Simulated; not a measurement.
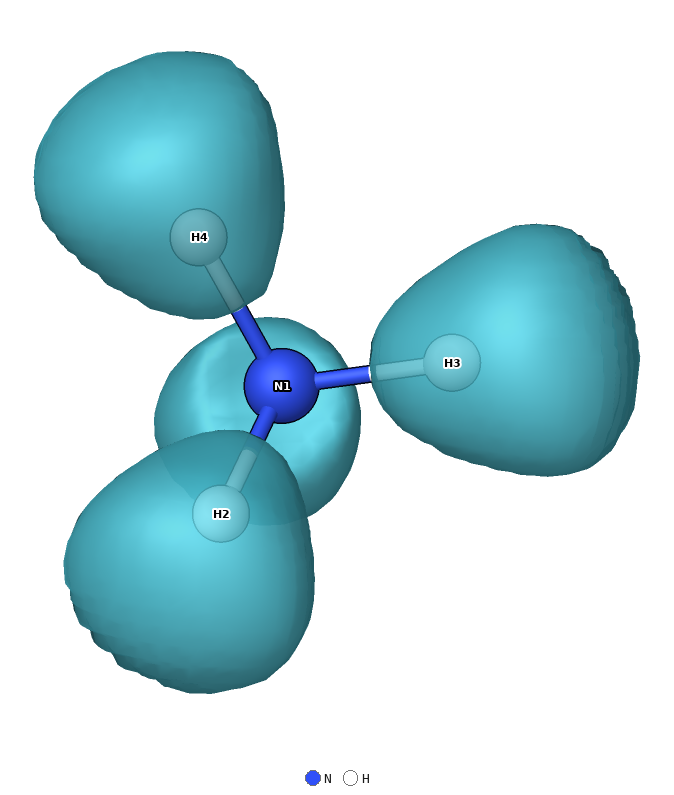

Figure 1: NH3 (SMILES N). Isosurface of the ELF at 0.9 (cyan), seen at a tilt. Core shells and regions of very low density are left out.

The calculation used RKS B3LYP-D4/def2-SVP.

Question: Identify the bonds, lone pairs and shells in this picture.

Answer: The ELF exceeds this value in three regions around hydrogen nuclei and one lobe on N, pointing away from the bonds (lone pairs).

Values along some short contacts:
N–H (1.02 Å): the ELF climbs to about 1 towards the hydrogen, as it does in any bond to H; a covalent bond by its length.

The B3LYP-D4/def2-SVP relaxation behind this (4 atoms in its input) took 0.9 s on one thread of Arm Neoverse V2, with a peak memory of 0.079 GiB. The host was shared, and the program was a development build.
